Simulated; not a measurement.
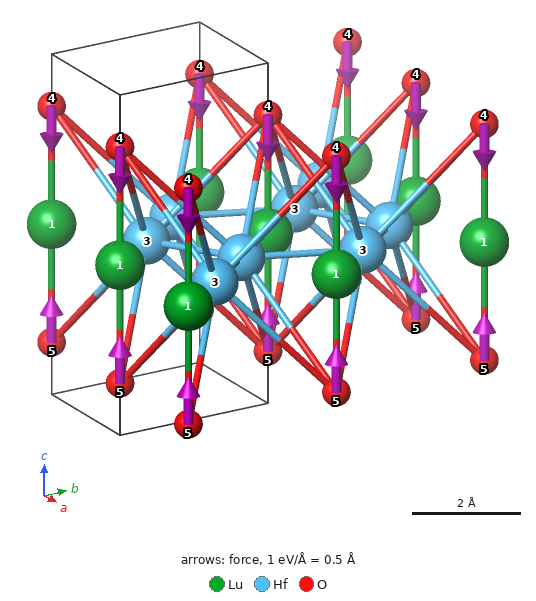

Starting geometry of crystalline LuHf₂O₂ (a generated structure, set up in P6/mmm) (coarse preliminary run) with the computed forces as purple arrows. A ball-and-stick model of the cell of the calculation, repeated 2 × 2 × 1 with one cell outlined, seen slightly off an axis.

Level of theory: DFT PBE, scalar-relativistic, plane waves, PAW. Set-up: plane-wave cutoff 420 eV; k-point mesh 6 × 6 × 4; occupations gaussian; smearing width 0.1 eV; no spin polarisation; cell and atoms relaxed; force threshold 0.04 eV/Å; at most 70 steps.

**What follows when this structure is relaxed?**

It isn't relaxed: the largest force vector, on O atoms, is 1.80 eV/Å. The atoms end up moving mostly along the starting forces (cosine between the two patterns 1.00). The largest moves relative to the cell, 0.29 Å, are those of O atoms. Hf and Lu stay in place. Cell: a = b 4.098 → 5.293 Å (+29.2 %), c 6.427 → 6.577 Å (+2.3 %). Volume +70.7 %. Near-neighbour distances that change, for instance: Hf–Lu 2.366 → 3.056 Å, Hf–Hf 2.366 → 3.056 Å, Hf–O 3.251 → 3.647 Å, Lu–O 2.229 → 1.990 Å. The space group stays P6/mmm (No. 191). The energy falls by 2244 meV per atom in 9 accepted moves (11 points after the start). The largest force component goes from 1.8 to 0.015 eV/Å. Pressure: 48.91 GPa at the start and 0.17 GPa at the end. At 2 points the geometry stayed and the basis and grid were re-selected for the new cell (energy shift of 171 meV per atom at most each time).

Cost: the PBE cell relaxation behind this (5 atoms in its input) took 2.6 min on one thread of Intel Xeon Platinum 8259CL (Skylake/Cascade Lake), with a peak memory of 0.57 GiB. Launch command: `dft run input.yaml --threads 1 --pin off --max-ram 2560MiB --backend cpu --events-out ev --progress --plain --runs-dir out`. The host was shared, and the program was a development build.
